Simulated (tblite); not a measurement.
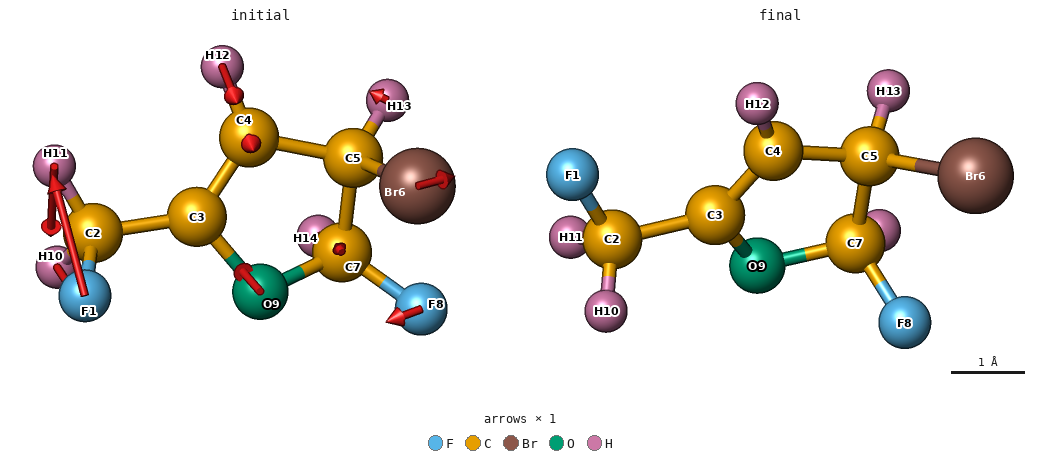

The structure of C5H5BrF2O before (left) and after (right) a relaxation, at one scale. The red arrows give the displacements, at their true length.

Style: ball-and-stick. Shown at a tilt.

These are results of tblite, GFN2-xTB geometry optimisation, gas phase, not measurements. 

What changed between the two?

Over 143 geometry steps the energy falls by 0.768 eV. F1 moves most after the best rigid fit: 1.76 Å. Largest moves by element: F 1.76 Å, H 1.62 Å, O 0.96 Å, Br 0.66 Å, C 0.46 Å. Near-neighbour distances that change, for instance: C7–O9 1.434 → 1.394 Å, C7–H14 1.130 → 1.097 Å, C5–C7 1.520 → 1.546 Å, C5–Br6 1.941 → 1.962 Å. Bond angles that change, for instance: Br6–C5–H13 114.0° → 104.9°, C4–C3–O9 106.4° → 113.6°, C2–C3–O9 122.3° → 115.2°. Among other motions, torsion angles change about C2–C3 by about 130°, C7–O9 by about 55°, C5–C7 by about 50°.

Time and hardware: the GFN2-xTB geometry optimisation behind this (14 atoms in its input) needed 1.8 s on one thread of Arm Neoverse N1, with a peak memory of 0.18 GiB. The host was shared, so the time is rough.
